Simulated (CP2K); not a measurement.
# O 1s spectrum of cyclopentanone

The O K edge of one free molecule of cyclopentanone (C₅H₈O), computed by linear-response time-dependent DFT in CP2K (PBE with 45 % exact exchange, aug-cc-pVDZ basis) at a relaxed geometry; the core level is corrected by the GW2X method. Each line is drawn as a Gaussian of 0.4 eV full width. The dashed line marks the ionisation threshold.

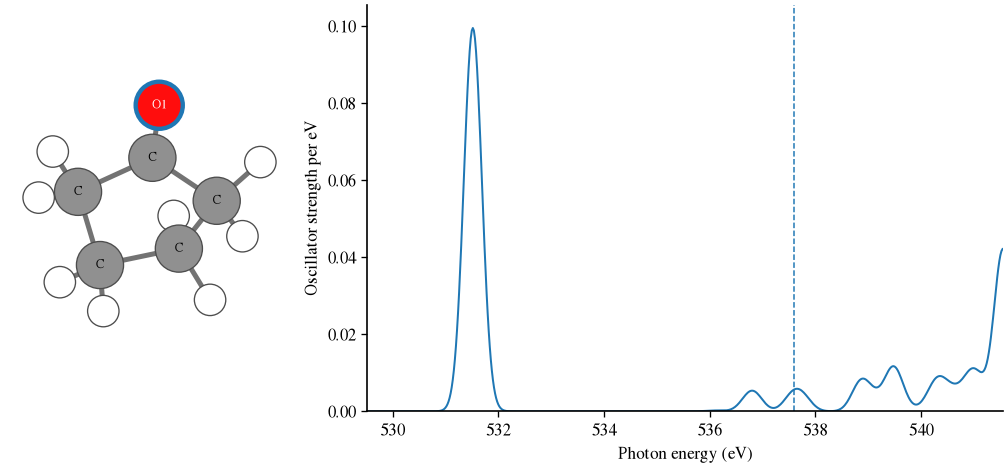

The first maximum lies at 531.5 eV, 6.1 eV below the threshold at 537.6 eV. Measured lines are widened by vibrations, which aren't included, and lines and thresholds may lie up to about 3 eV away. Above the threshold the continuum is cut into single lines by the finite basis, so their positions mean little.

Cost of the run (CP2K, core-level spectrum, PBEh(45%), all-electron, C5H8O, 14 atoms, basis aug-cc-pVDZ): 32 s of wall time on 2 threads of Arm Neoverse V1, shared host.
